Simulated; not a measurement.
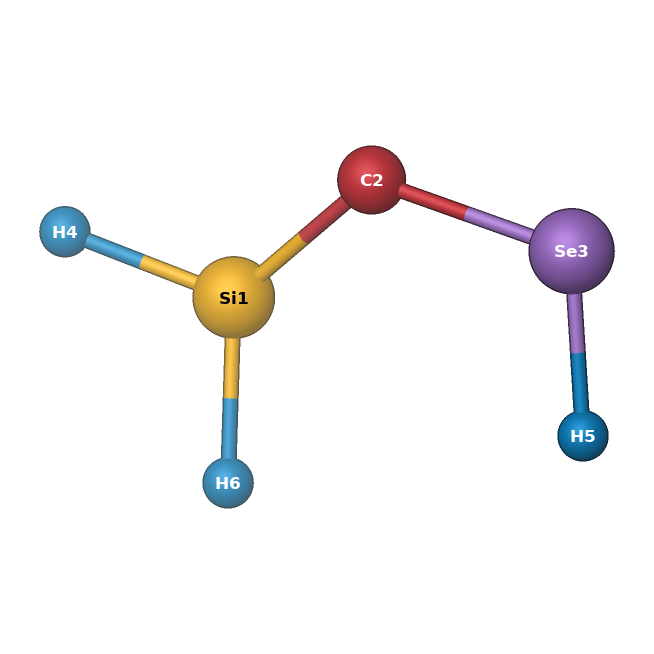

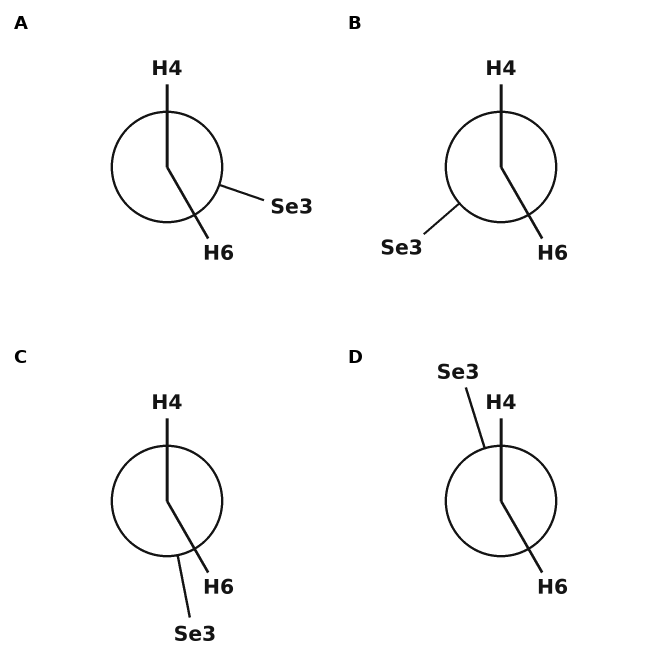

Atoms fade into the background with distance from the viewer. Bonds that would overlap in a projection are set slightly apart. Charge −1, singlet. The geometry was computed by an optimisation with PBE0-D4/def2-TZVPD. No frequency run is at hand to confirm it as a minimum.

Which Newman projection shows the view along Si1–C2, with Si1 in front?

Answer. C. The torsion angle H4–Si1–C2–Se3 is 169°, antiperiplanar (anti).

Time and hardware: the PBE0-D4/def2-TZVPD run behind this (6 atoms in its input) took 52 s of wall time on 2 threads of Arm Neoverse V2. The host was shared with other jobs. The program was a development build.
